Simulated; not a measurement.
# Y on Ti(0001): change of the work function, part 2 of 3

Wanted: Δφ(θ) for Y/Ti(0001), starting from the fcc site.

Plane-wave DFT, PBE, built-in PAW.

So far, work function, upper face (eV): step 2 (the clean slab) 4.37.

**3. The covered slab, k-mesh 4×4×1, coverage 0.111 ML**

System of this step: Y/Ti(0001). The cell holds 37 atoms: 36 Ti and 1 Y. Cell: a = 8.850 Å, b = 8.850 Å, c = 28.099 Å, α = 90.0°, β = 90.0°, γ = 60.0°. Vacuum lies along c.

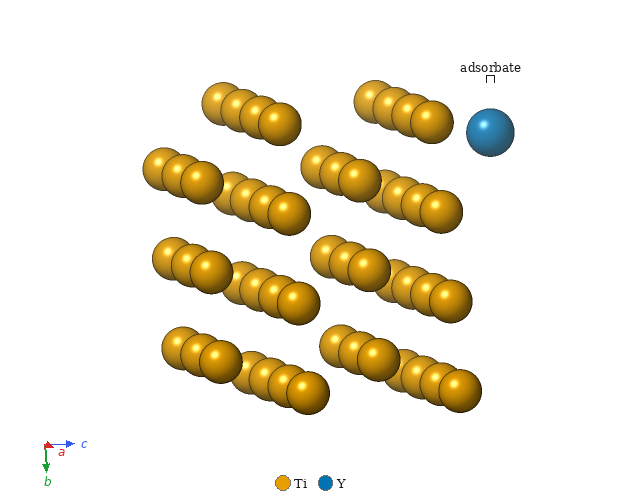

The cell of this step (titanium orange, yttrium blue). Some periodic images of atoms are drawn too.

The clean slab as it ended is repeated in the plane and the adsorbate is set on one face; the cell's size fixes the coverage, and the k-mesh shrinks with it to keep the sampling density about even. Adsorbate and upper layers relax, since the dipole depends on the height.

Input file input.yaml:

```yaml
crystal:
  lattice:
    - [8.8500000001, 0.0, 0.0]
    - [4.425, 7.6643248235, 0.0]
    - [0.0, 0.0, 28.0985718138]
  atoms:
    - { symbol: Ti, position: [0.2222222222, 0.2222222222, 0.3203009768] }
    - { symbol: Ti, position: [0.0, 0.0, 0.4036610855] }
    - { symbol: Ti, position: [0.2222222222, 0.2222222222, 0.4894413817] }
    - { symbol: Ti, position: [0.0, 0.0, 0.5666223459] }
    - { symbol: Ti, position: [0.2222222222, 0.5555555556, 0.3203009768] }
    - { symbol: Ti, position: [0.0, 0.3333333333, 0.4036610855] }
    - { symbol: Ti, position: [0.2222222222, 0.5555555556, 0.4894413817] }
    - { symbol: Ti, position: [0.0, 0.3333333333, 0.5666223459] }
    - { symbol: Ti, position: [0.2222222222, 0.8888888889, 0.3203009768] }
    - { symbol: Ti, position: [0.0, 0.6666666667, 0.4036610855] }
    - { symbol: Ti, position: [0.2222222222, 0.8888888889, 0.4894413817] }
    - { symbol: Ti, position: [0.0, 0.6666666667, 0.5666223459] }
    - { symbol: Ti, position: [0.5555555556, 0.2222222222, 0.3203009768] }
    - { symbol: Ti, position: [0.3333333333, 0.0, 0.4036610855] }
    - { symbol: Ti, position: [0.5555555556, 0.2222222222, 0.4894413817] }
    - { symbol: Ti, position: [0.3333333333, 0.0, 0.5666223459] }
    - { symbol: Ti, position: [0.5555555556, 0.5555555556, 0.3203009768] }
    - { symbol: Ti, position: [0.3333333333, 0.3333333333, 0.4036610855] }
    - { symbol: Ti, position: [0.5555555556, 0.5555555556, 0.4894413817] }
    - { symbol: Ti, position: [0.3333333333, 0.3333333333, 0.5666223459] }
    - { symbol: Ti, position: [0.5555555556, 0.8888888889, 0.3203009768] }
    - { symbol: Ti, position: [0.3333333333, 0.6666666667, 0.4036610855] }
    - { symbol: Ti, position: [0.5555555556, 0.8888888889, 0.4894413817] }
    - { symbol: Ti, position: [0.3333333333, 0.6666666667, 0.5666223459] }
    - { symbol: Ti, position: [0.8888888889, 0.2222222222, 0.3203009768] }
    - { symbol: Ti, position: [0.6666666667, 0.0, 0.4036610855] }
    - { symbol: Ti, position: [0.8888888889, 0.2222222222, 0.4894413817] }
    - { symbol: Ti, position: [0.6666666667, 0.0, 0.5666223459] }
    - { symbol: Ti, position: [0.8888888889, 0.5555555556, 0.3203009768] }
    - { symbol: Ti, position: [0.6666666667, 0.3333333333, 0.4036610855] }
    - { symbol: Ti, position: [0.8888888889, 0.5555555556, 0.4894413817] }
    - { symbol: Ti, position: [0.6666666667, 0.3333333333, 0.5666223459] }
    - { symbol: Ti, position: [0.8888888889, 0.8888888889, 0.3203009768] }
    - { symbol: Ti, position: [0.6666666667, 0.6666666667, 0.4036610855] }
    - { symbol: Ti, position: [0.8888888889, 0.8888888889, 0.4894413817] }
    - { symbol: Ti, position: [0.6666666667, 0.6666666667, 0.5666223459] }
    - { symbol: "Y", position: [0.1111111111, 0.1111111111, 0.6796990232] }
kpoints:
  mp_grid: { grid: [4, 4, 1] }
hamiltonian:
  xc: pbe
scf:
  occupations: { method: fermi_dirac, width: 0.1 }
  convergence: { dr2_threshold: 1.0e-08 }
efield:
  axis: 3
  dipole_correction: true
  ramp_position: 0.97
  ramp_width: 0.06
relax:
  f_tol: 0.02
  max_steps: 60
  constraints:
    - { sites: [0, 1, 4, 5, 8, 9, 12, 13, 16, 17, 20, 21, 24, 25, 28, 29, 32, 33] }
output:
  write_potential: true
  write_density: true
  volumetric_format: npy
```

Run with:

```sh
dft run input.yaml --threads 4 --pin off --max-ram 16384MiB --backend cpu --events-out ev --progress --plain --runs-dir out
```

Numbers of over 12 decimals in the logs are rounded to 6 here.

Output:

```text
[...]
Crystal: 37 atoms, lattice volume = 1905.906 Å³
Basis set: ecut = 420 eV, 37287 PW (Γ), exchange–correlation on 120×120×384 points (8 copies of the dense FFT grid, shifted against one another)
Bands: 266, of which v1, the nominal top of the filled ones, is band 222 counted from 1 (221 counted from 0)
Symmetry: 6 space group operations
[...]
k-points: 4 of 16 (time reversal used)
[...]
SCF iter   1: F=—  HF=-93819.559618 eV  |F-HF|=—  |Δ(HF+E_count)|=         —  Δρ=6.42e-3  dr2=1.15e1  ethr=1.77e-3  p=0.431 e·Å  D=4.09e-2 V/Å  ΔV_dip=-1.15 eV  dr2_dipole=4.08e0  V_vac-E_F(+/−)=2.96/4.11 eV  ⟨swp⟩=10.0  Hψ=5352  notcnv=0
[...]
SCF iter  11: F=-93819.470164 eV  HF=-93819.470164 eV  |F-HF|=7.57e-10  |Δ(HF+E_count)|=   1.37e-8  Δρ=1.93e-7  dr2=2.17e-9  ethr=2.26e-12  p=0.589 e·Å  D=5.59e-2 V/Å  ΔV_dip=-1.57 eV  dr2_dipole=2.56e-10  V_vac-E_F(+/−)=2.84/4.41 eV  ⟨swp⟩=12.2  Hψ=6525  notcnv=0
SCF 1 converged in 11 iterations: F = -93819.470164 eV  dr2 = 2.17e-9
[...]
relax step   1: F+E_penalty+E_count = -93819.47016394 eV  Δ(F+E_penalty+E_count) = +0.000e0 eV  max|allowed force component| = 2.274e0 eV/Å  Δτ_max = 0.0000 Å  (11 SCF iters, accepted)
[...]
SCF iter   1: F=—  HF=-93820.067113 eV  |F-HF|=—  |Δ(HF+E_count)|=         —  Δρ=3.59e-3  dr2=1.63e0  ethr=3.27e-4  p=0.589 e·Å  D=5.59e-2 V/Å  ΔV_dip=-1.57 eV  dr2_dipole=2.23e-1  V_vac-E_F(+/−)=2.85/4.42 eV  ⟨swp⟩=2.0  Hψ=3037  notcnv=0
[...]
eigensolver tolerance schedule calibrated: the retry pair's looser diagonalisation under-reported the residual by θ = 0.11 (0.11/decade); ethr = c·dr2/N_el runs at the constant in force after the calibration composes with the one it found (an armed cap, an earlier calibration), c = 8.2e-2
[...]
SCF iter   2: F=—  HF=-93819.987706 eV  |F-HF|=—  |Δ(HF+E_count)|=   7.94e-2  Δρ=1.48e-3  dr2=1.68e-1  ethr=3.01e-4  p=0.599 e·Å  D=5.69e-2 V/Å  ΔV_dip=-1.60 eV  dr2_dipole=1.12e-2  V_vac-E_F(+/−)=2.81/4.41 eV  ⟨swp⟩=3.2  Hψ=1509  notcnv=0
[...]
SCF iter  10: F=-93819.982979 eV  HF=-93819.982979 eV  |F-HF|=1.96e-9  |Δ(HF+E_count)|=   2.95e-7  Δρ=2.26e-7  dr2=1.45e-9  ethr=1.85e-12  p=0.597 e·Å  D=5.67e-2 V/Å  ΔV_dip=-1.59 eV  dr2_dipole=1.13e-11  V_vac-E_F(+/−)=2.82/4.41 eV  ⟨swp⟩=33.2  Hψ=13021  notcnv=0
SCF 2 converged in 10 iterations: F = -93819.982979 eV  dr2 = 1.45e-9
[...]
relax step   2: F+E_penalty+E_count = -93819.98297949 eV  Δ(F+E_penalty+E_count) = -5.128e-1 eV  max|allowed force component| = 2.137e0 eV/Å  Δτ_max = 0.1906 Å  (10 SCF iters, accepted)
[...]
SCF iter   9: F=-93820.398906 eV  HF=-93820.398906 eV  |F-HF|=3.54e-8  |Δ(HF+E_count)|=   1.85e-7  Δρ=6.22e-7  dr2=9.53e-9  ethr=2.26e-12  p=0.576 e·Å  D=5.47e-2 V/Å  ΔV_dip=-1.54 eV  dr2_dipole=8.83e-10  V_vac-E_F(+/−)=2.87/4.41 eV  ⟨swp⟩=19.8  Hψ=12188  notcnv=0
SCF 3 converged in 9 iterations: F = -93820.398906 eV  dr2 = 9.53e-9
[...]
relax step   3: F+E_penalty+E_count = -93820.39890611 eV  Δ(F+E_penalty+E_count) = -4.159e-1 eV  max|allowed force component| = 1.571e0 eV/Å  Δτ_max = 0.1960 Å  (9 SCF iters, accepted)
[...]
relax step   4: F+E_penalty+E_count = -93820.66386579 eV  Δ(F+E_penalty+E_count) = -2.650e-1 eV  max|allowed force component| = 7.176e-1 eV/Å  Δτ_max = 0.1950 Å  (9 SCF iters, accepted)
[...]
relax step   5: F+E_penalty+E_count = -93820.79230446 eV  Δ(F+E_penalty+E_count) = -1.284e-1 eV  max|allowed force component| = 5.675e-1 eV/Å  Δτ_max = 0.1590 Å  (11 SCF iters, accepted)
[...]
relax step   6: F+E_penalty+E_count = -93820.83458115 eV  Δ(F+E_penalty+E_count) = -4.228e-2 eV  max|allowed force component| = 3.006e-1 eV/Å  Δτ_max = 0.1714 Å  (11 SCF iters, accepted)
[...]
relax step   7: F+E_penalty+E_count = -93820.84706096 eV  Δ(F+E_penalty+E_count) = -1.248e-2 eV  max|allowed force component| = 2.394e-2 eV/Å  Δτ_max = 0.0665 Å  (9 SCF iters, accepted)
SCF iter   1: F=—  HF=-93820.846467 eV  |F-HF|=—  |Δ(HF+E_count)|=         —  Δρ=2.20e-4  dr2=1.22e-2  ethr=1.50e-5  p=0.503 e·Å  D=4.77e-2 V/Å  ΔV_dip=-1.34 eV  dr2_dipole=3.09e-3  V_vac-E_F(+/−)=3.07/4.41 eV  ⟨swp⟩=2.5  Hψ=1334  notcnv=0
[...]
SCF iter   7: F=-93820.847160 eV  HF=-93820.847160 eV  |F-HF|=7.80e-9  |Δ(HF+E_count)|=   4.51e-8  Δρ=3.73e-7  dr2=5.51e-9  ethr=2.26e-12  p=0.502 e·Å  D=4.76e-2 V/Å  ΔV_dip=-1.34 eV  dr2_dipole=2.58e-10  V_vac-E_F(+/−)=3.08/4.41 eV  ⟨swp⟩=11.8  Hψ=7658  notcnv=0
SCF 8 converged in 7 iterations: F = -93820.847160 eV  dr2 = 5.51e-9
relax step   8: F+E_penalty+E_count = -93820.84716000 eV  Δ(F+E_penalty+E_count) = -9.905e-5 eV  max|allowed force component| = 5.463e-3 eV/Å  Δτ_max = 0.0036 Å  (7 SCF iters, accepted)
NSCF: frozen V_eff on 4 k-points
[...]
WARN: The output density's exchange-correlation potential varies sharply where the density is thin. Do not read a vacuum level from v_tot or v_xc, or from such a field of the output density. On a cell that repeats whose density bears no net charge and no dipole along the vacuum's axis use v_es (v_loc + v_h of the components); under efield.dipole_correction with no amplitude use v_es + v_field, which holds any externa [...]
SCF converged after 7 iterations
Free energy (F): -93820.847160 eV
[...]
Internal energy: -93818.652867 eV  (E = F + TS)
E sigma→0 (E₀):  -93819.750014 eV
Entropy (-TS):   -2.194293 eV (-59.305 meV/atom)
Fermi energy:    2.213492 eV
Dipole field:    D = 0.047626 V/Å  (p = 0.501634 e·Å, saw-weighted, corrected)
Work function:   Φ+ = 3.0758 eV   Φ− = 4.4140 eV
[...]
--- Forces (eV/Å), atoms counted from 1 ---
  atom   1  Ti    -0.02287085    -0.01320449     0.55179455
  atom   2  Ti    -0.04027790    -0.02325445    -0.70281684
  atom   3  Ti    -0.00021848    -0.00012614     0.00078804
  atom   4  Ti    -0.00049499    -0.00028578    -0.00433726
  atom   5  Ti    -0.00835189     0.00482197     0.62994959
  atom   6  Ti    -0.00000000     0.04650891    -0.70281684
  atom   7  Ti    -0.00341416     0.00197117    -0.00220095
  atom   8  Ti    -0.00000000     0.00057157    -0.00433726
  atom   9  Ti    -0.00000000     0.02640899     0.55179455
  atom  10  Ti     0.07996302    -0.04616667    -0.48349811
  atom  11  Ti    -0.00000000     0.00025228     0.00078804
  atom  12  Ti    -0.00034689     0.00020028     0.00008087
  atom  13  Ti     0.00000000    -0.00964393     0.62994959
  atom  14  Ti     0.04027790    -0.02325445    -0.70281684
  atom  15  Ti     0.00000000    -0.00394233    -0.00220095
  atom  16  Ti     0.00049499    -0.00028578    -0.00433726
  atom  17  Ti     0.00835189     0.00482197     0.62994959
  atom  18  Ti     0.09909940     0.05721506    -0.57824562
  atom  19  Ti     0.00341416     0.00197117    -0.00220095
  atom  20  Ti     0.00008838     0.00005103     0.00033839
  atom  21  Ti    -0.01278887     0.00738365     0.58636161
  atom  22  Ti     0.00000000    -0.11443012    -0.57824562
  atom  23  Ti    -0.00473100     0.00273144     0.00032803
  atom  24  Ti     0.00000000    -0.00010206     0.00033839
  atom  25  Ti     0.02287085    -0.01320449     0.55179455
  atom  26  Ti    -0.00000000     0.09233334    -0.48349811
  atom  27  Ti     0.00021848    -0.00012614     0.00078804
  atom  28  Ti     0.00000000    -0.00040055     0.00008087
  atom  29  Ti     0.00000000    -0.01476731     0.58636161
  atom  30  Ti    -0.09909940     0.05721506    -0.57824562
  atom  31  Ti     0.00000000    -0.00546289     0.00032803
  atom  32  Ti    -0.00008838     0.00005103     0.00033839
  atom  33  Ti     0.01278887     0.00738365     0.58636161
  atom  34  Ti    -0.07996302    -0.04616667    -0.48349811
  atom  35  Ti     0.00473100     0.00273144     0.00032803
  atom  36  Ti     0.00034689     0.00020028     0.00008087
  atom  37  Y      0.00000000    -0.00000000     0.00436971
  max |Σ_I F_I| component: 3.38e-6 eV/Å
--- Band table (eV) ---
  k-point 0: bands = [... 218 lower, 2.2087, 2.2087, 2.2513, 2.2685, 2.2685, 2.2838, 2.2838, 2.3086, ... 40 higher]
  k-point 1: bands = [... 218 lower, 2.1137, 2.1684, 2.1686, 2.2089, 2.2408, 2.2725, 2.2782, 2.3318, ... 40 higher]
  k-point 2: bands = [... 218 lower, 2.1472, 2.1947, 2.2002, 2.2259, 2.2288, 2.2676, 2.3133, 2.3627, ... 40 higher]
  k-point 3: bands = [... 218 lower, 2.1185, 2.1678, 2.1847, 2.2117, 2.2427, 2.2613, 2.2887, 2.3724, ... 40 higher]
--- Relaxed structure (8 steps of the walk, 8 accepted, 0 SCFs on fresh bases) ---
  F+E_penalty+E_count = -93820.84716000 eV   max|allowed force component| = 5.463e-3 eV/Å
  atoms:
    - { symbol: Ti, position: [0.222222, 0.222222, 0.3203009768] }
    - { symbol: Ti, position: [1.111110140331376e-11, 1.1111101403313758e-11, 0.4036610855] }
    - { symbol: Ti, position: [0.224623, 0.224623, 0.485907] }
    - { symbol: Ti, position: [0.0031331, 0.0031331, 0.561943] }
    - { symbol: Ti, position: [0.222222, 0.555556, 0.3203009768] }
    - { symbol: Ti, position: [1.1111139786024182e-11, 0.333333, 0.4036610855] }
    - { symbol: Ti, position: [0.220718, 0.556308, 0.492566] }
    - { symbol: Ti, position: [0.0031331, 0.327067, 0.561943] }
    - { symbol: Ti, position: [0.222222, 0.888889, 0.3203009768] }
    - { symbol: Ti, position: [-2.2222224060897133e-11, 0.666667, 0.4036610855] }
    - { symbol: Ti, position: [0.224623, 0.884087, 0.485907] }
    - { symbol: Ti, position: [-0.00341265, 0.668373, 0.570152] }
    - { symbol: Ti, position: [0.555556, 0.222222, 0.3203009768] }
    - { symbol: Ti, position: [0.333333, 1.1111101403313757e-11, 0.4036610855] }
    - { symbol: Ti, position: [0.556308, 0.220718, 0.492566] }
    - { symbol: Ti, position: [0.327067, 0.0031331, 0.561943] }
    - { symbol: Ti, position: [0.555556, 0.555556, 0.3203009768] }
    - { symbol: Ti, position: [0.333333, 0.333333, 0.4036610855] }
    - { symbol: Ti, position: [0.556308, 0.556308, 0.492566] }
    - { symbol: Ti, position: [0.325025, 0.325025, 0.570118] }
    - { symbol: Ti, position: [0.555556, 0.888889, 0.3203009768] }
    - { symbol: Ti, position: [0.333333, 0.666667, 0.4036610855] }
    - { symbol: Ti, position: [0.562164, 0.885585, 0.488846] }
    - { symbol: Ti, position: [0.325025, 0.683283, 0.570118] }
    - { symbol: Ti, position: [0.888889, 0.222222, 0.3203009768] }
    - { symbol: Ti, position: [0.666667, -2.222223468803194e-11, 0.4036610855] }
    - { symbol: Ti, position: [0.884087, 0.224623, 0.485907] }
    - { symbol: Ti, position: [0.668373, -0.00341265, 0.570152] }
    - { symbol: Ti, position: [0.888889, 0.555556, 0.3203009768] }
    - { symbol: Ti, position: [0.666667, 0.333333, 0.4036610855] }
    - { symbol: Ti, position: [0.885585, 0.562164, 0.488846] }
    - { symbol: Ti, position: [0.683283, 0.325025, 0.570118] }
    - { symbol: Ti, position: [0.888889, 0.888889, 0.3203009768] }
    - { symbol: Ti, position: [0.666667, 0.666667, 0.4036610855] }
    - { symbol: Ti, position: [0.885585, 0.885585, 0.488846] }
    - { symbol: Ti, position: [0.668373, 0.668373, 0.570152] }
    - { symbol: Y, position: [0.111111, 0.111111, 0.649485] }
```

Wall time 19 min (4 threads of Arm Neoverse V1, shared host); peak memory 8.3 GiB; 55 min of CPU time.

Step by step:

| step | energy less that of the first step (eV) | largest force component (eV/Å) |
| --- | --- | --- |
| 1 | 0.0000 | 2.2740 |
| 2 | -0.5128 | 2.1375 |
| 3 | -0.9287 | 1.5713 |
| 4 | -1.1937 | 0.7176 |
| 5 | -1.3221 | 0.5675 |
| 6 | -1.3644 | 0.3006 |
| 7 | -1.3769 | 0.0239 |
| 8 | -1.3770 | 0.0055 |

The run keeps the 6 symmetry operations that it works with, so distortions that break them were not tested.

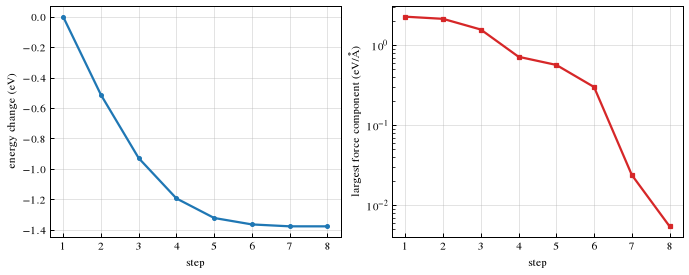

Energy and largest force along the relaxation.

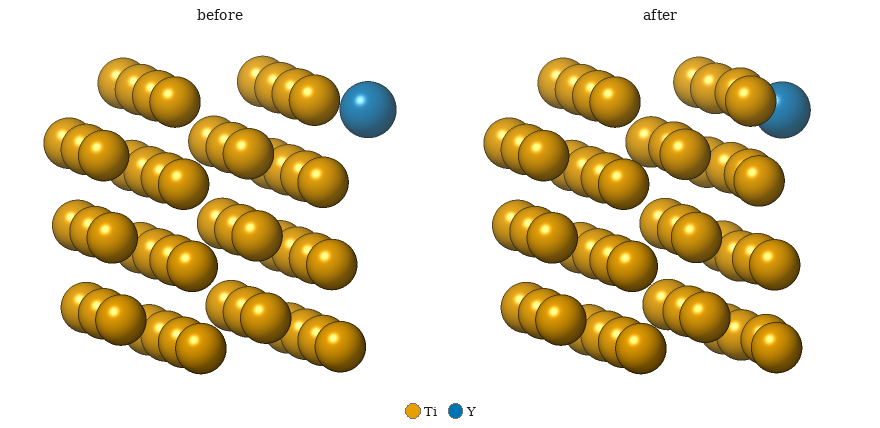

The structure before and after the relaxation, drawn at the same scale.

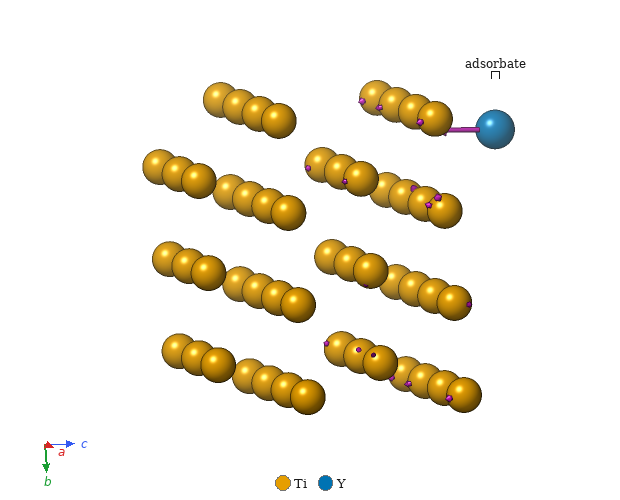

Displacements in the relaxation, exaggerated; the longest in the cell stands for 0.85 Å. Some periodic images of atoms are drawn too.

The atoms that moved most (Å):

| atom | dx | dy | dz | length |
| --- | --- | --- | --- | --- |
| Y37 | 0.000 | 0.000 | -0.849 | 0.849 |
| Ti20 | -0.110 | -0.064 | 0.098 | 0.161 |
| Ti32 | 0.110 | -0.064 | 0.098 | 0.161 |
| Ti24 | 0.000 | 0.127 | 0.098 | 0.161 |
| Ti8 | 0.000 | -0.048 | -0.131 | 0.140 |
| Ti16 | -0.042 | 0.024 | -0.131 | 0.140 |
| Ti4 | 0.042 | 0.024 | -0.131 | 0.140 |
| Ti11 | 0.000 | -0.037 | -0.099 | 0.106 |

Final coordinates:

```cif
data_structure
_symmetry_space_group_name_H-M 'P 1'
_symmetry_Int_Tables_number 1
_cell_length_a 8.8500
_cell_length_b 8.8500
_cell_length_c 28.0986
_cell_angle_alpha 90.000
_cell_angle_beta 90.000
_cell_angle_gamma 60.000
_cell_volume 1905.91
loop_
_atom_site_label
_atom_site_type_symbol
_atom_site_fract_x
_atom_site_fract_y
_atom_site_fract_z
_atom_site_occupancy
Ti1 Ti 0.22222 0.22222 0.32030 1
Ti2 Ti 0.00000 0.00000 0.40366 1
Ti3 Ti 0.22462 0.22462 0.48591 1
Ti4 Ti 0.00313 0.00313 0.56194 1
Ti5 Ti 0.22222 0.55556 0.32030 1
Ti6 Ti 0.00000 0.33333 0.40366 1
Ti7 Ti 0.22072 0.55631 0.49257 1
Ti8 Ti 0.00313 0.32707 0.56194 1
Ti9 Ti 0.22222 0.88889 0.32030 1
Ti10 Ti 0.00000 0.66667 0.40366 1
Ti11 Ti 0.22462 0.88409 0.48591 1
Ti12 Ti 0.99659 0.66837 0.57015 1
Ti13 Ti 0.55556 0.22222 0.32030 1
Ti14 Ti 0.33333 0.00000 0.40366 1
Ti15 Ti 0.55631 0.22072 0.49257 1
Ti16 Ti 0.32707 0.00313 0.56194 1
Ti17 Ti 0.55556 0.55556 0.32030 1
Ti18 Ti 0.33333 0.33333 0.40366 1
Ti19 Ti 0.55631 0.55631 0.49257 1
Ti20 Ti 0.32503 0.32503 0.57012 1
Ti21 Ti 0.55556 0.88889 0.32030 1
Ti22 Ti 0.33333 0.66667 0.40366 1
Ti23 Ti 0.56216 0.88558 0.48885 1
Ti24 Ti 0.32503 0.68328 0.57012 1
Ti25 Ti 0.88889 0.22222 0.32030 1
Ti26 Ti 0.66667 0.00000 0.40366 1
Ti27 Ti 0.88409 0.22462 0.48591 1
Ti28 Ti 0.66837 0.99659 0.57015 1
Ti29 Ti 0.88889 0.55556 0.32030 1
Ti30 Ti 0.66667 0.33333 0.40366 1
Ti31 Ti 0.88558 0.56216 0.48885 1
Ti32 Ti 0.68328 0.32503 0.57012 1
Ti33 Ti 0.88889 0.88889 0.32030 1
Ti34 Ti 0.66667 0.66667 0.40366 1
Ti35 Ti 0.88558 0.88558 0.48885 1
Ti36 Ti 0.66837 0.66837 0.57015 1
Y37 Y 0.11111 0.11111 0.64948 1
```

Numbers from this step:

- energy at zero smearing: -93819.7500 eV
- work function, upper face: 3.076 eV
- work function, lower face: 4.414 eV
- dipole along the normal: 0.5016 e·Å
- step between the vacuum levels: -1.338 eV

Running mean over 2.342 Å of the planar mean; the ramp of the sawtooth is left out. The electron's electrostatic potential energy less the Fermi level by z:

| z (Å) | electron's electrostatic potential energy less the Fermi level (eV) |
| --- | --- |
| 4 | 4.41 |
| 6 | 4.23 |
| 8 | -3.13 |
| 10 | -6.59 |
| 12 | -6.42 |
| 14 | -6.89 |
| 16 | -6.69 |
| 18 | 0.995 |
| 20 | 2.75 |
| 22 | 3.07 |
| 24 | 3.08 |

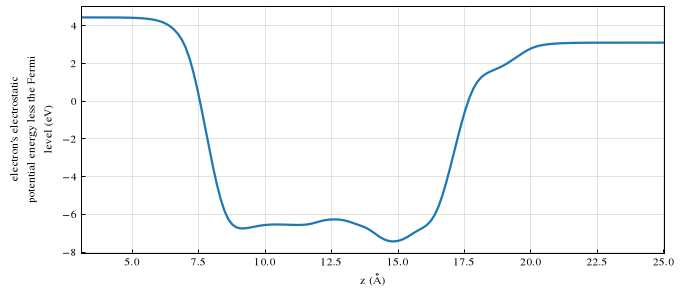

Electron's electrostatic potential energy less the Fermi level against z.

The relaxation took 8 steps and lowered the energy by 1.4 eV; the largest force on the free atoms ends at 0.0055 eV/Å.

The covered face has 3.08 eV, -1.30 eV against the clean one; the bare back face has moved by -0.01 eV, a measure of how thin the slab is.

(Part 2 of 3 ends here.)

[Logs are printed without paths, hosts, clocks, repeated set-up lines and the standing remarks that a program may print on its own settings, such as how far it seeks lower states.]

[Hosts, paths, dates, database ids (printed as entryN), source tags and the programs' standing remarks are cut or masked in the printed files.]

[Maps of the electrostatic potential energy from the program leave out the sawtooth potential of an applied field or a dipole correction, so their vacuum need not be flat; planar profiles and work functions include it.]
